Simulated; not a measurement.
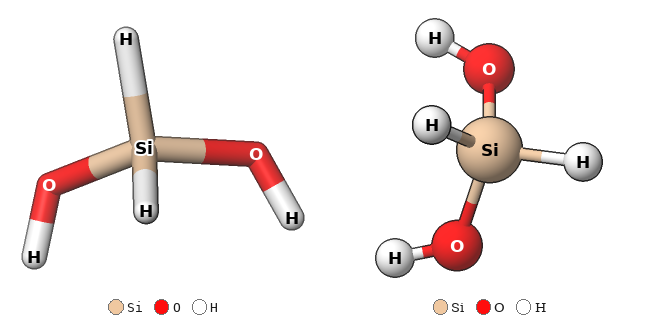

The same structure drawn twice, from different directions.

The computed structure is the end point of a PBE0-D4/def2-TZVP optimisation.

What is the molecular formula?

Answer. H4O2Si, 7 atoms: 4 hydrogen, 2 oxygen and 1 silicon.

How many sets of symmetry-equivalent atoms are there?

Answer. 5: 1 Si, 2 O, 1 H, 1 H, 2 H.

How many bonds of each kind are drawn?

Answer. 2 O–Si, 2 O–H, 2 Si–H. Sticks follow a distance rule.

Give the symmetry (Schoenflies symbol).

Answer. Cs.

The parts below concern this one geometry. Atoms keep their numbers from picture to picture.

## Geometry

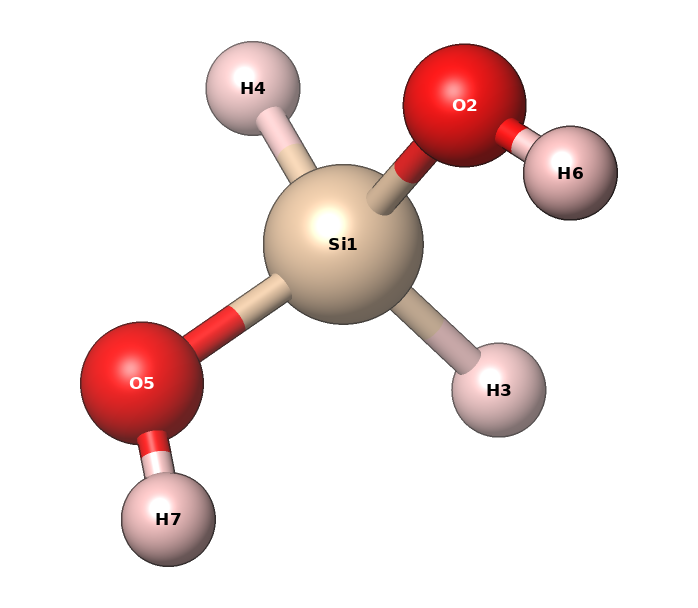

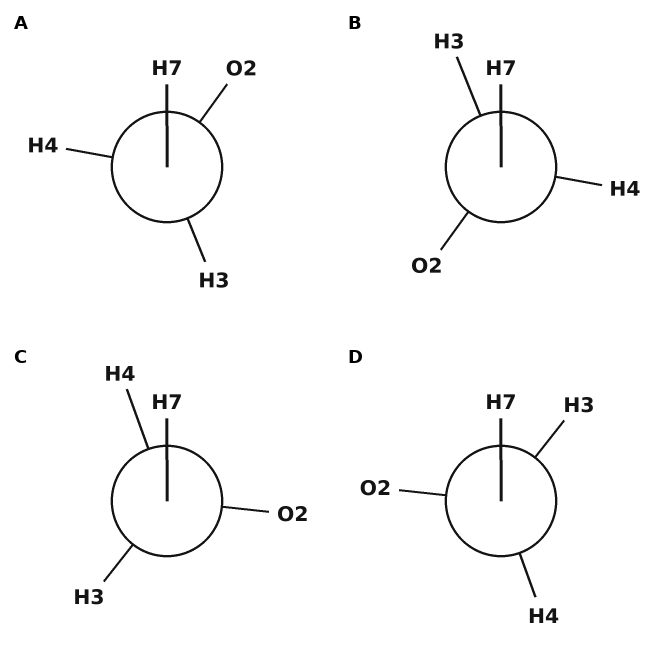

Atoms fade into the background with distance from the viewer. Bonds that would overlap in a projection are set slightly apart.

Which Newman projection shows the view along O5–Si1, with O5 in front?

Answer. D. The torsion angle H7–O5–Si1–O2 is −84°, about perpendicular.

## Vibrations

Harmonic vibrations computed with RKS PBE0-D4/def2-TZVP at a stationary point of the same level.

How many vibrational modes are there, and where do they lie?

Answer. 15 modes: 29, 277, 327, 606, 735, 827, 852, 902, 916, 961, 976, 2194, 2291, 3935, 3937 cm⁻¹.

## Charges

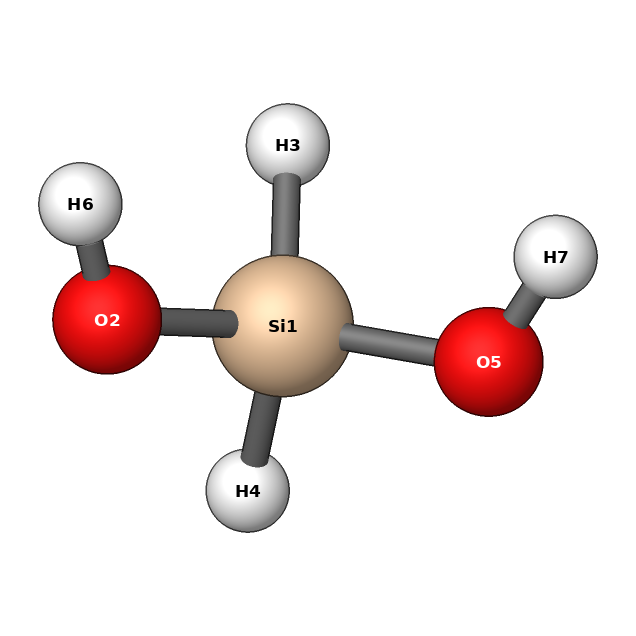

The questions are on Mulliken charges. Method: RKS PBE0-D4/def2-TZVP.

List the Mulliken charges.

| atom | value (e) |
| --- | --- |
| Si1 | 0.50 |
| O2 | −0.52 |
| H3 | −0.07 |
| H4 | −0.04 |
| O5 | −0.52 |
| H6 | 0.32 |
| H7 | 0.32 |

## Electronic properties

Properties computed with RKS PBE0-D4/def2-TZVPP.

Estimate the HOMO–LUMO gap.

Answer. 9.23 eV.

What is the dispersion correction?

Answer. −7.5 kJ/mol.

What is the HOMO energy (Kohn–Sham orbital)?

Answer. −8.88 eV.

## Dipole moment

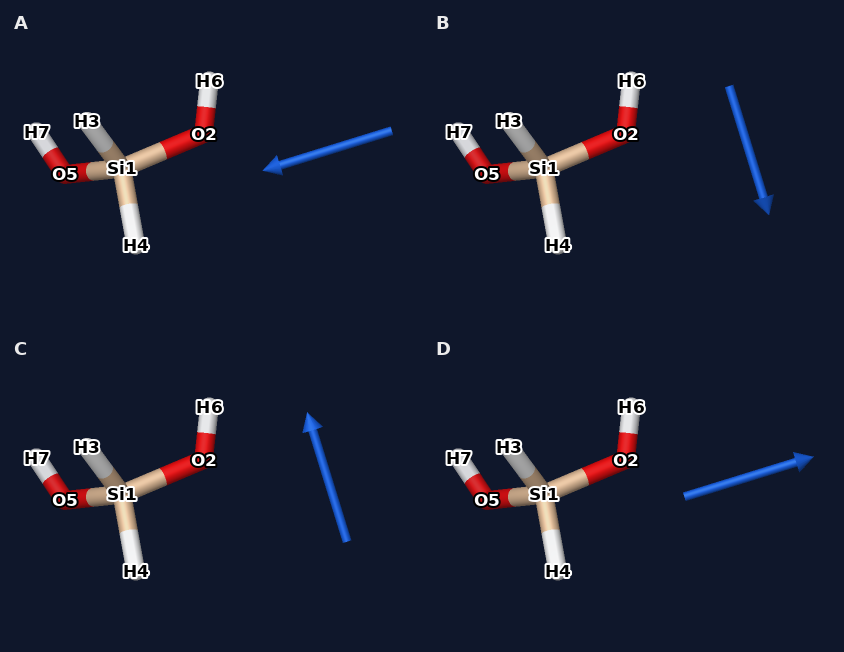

The same molecule four times, each with an arrow. Properties computed with RKS PBE0-D4/def2-TZVP.

Which arrow points along the dipole moment, from the negative to the positive end?

Answer. C. The dipole moment is 2.71 D; it points from the side of H4 to the side of H3, H6, H7 (the outermost atoms at the two ends).

Mulliken values depend strongly on the basis set and can even reverse the polarity of a bond.

Wall time of the runs with 7 atoms in the input: PBE0-D4/def2-TZVPP, 0.85 s; PBE0-D4/def2-TZVP relaxation, 7 s; PBE0-D4/def2-TZVP vibrational analysis, 23 s. They ran on 4 threads of Arm Neoverse V2. Launch command: `dft run in.yaml --threads 4 --pin off --events-out ev --progress --plain --max-ram 9574MiB`. Each time covers all that its run computed. The hosts were shared with other jobs. The program was a development build.
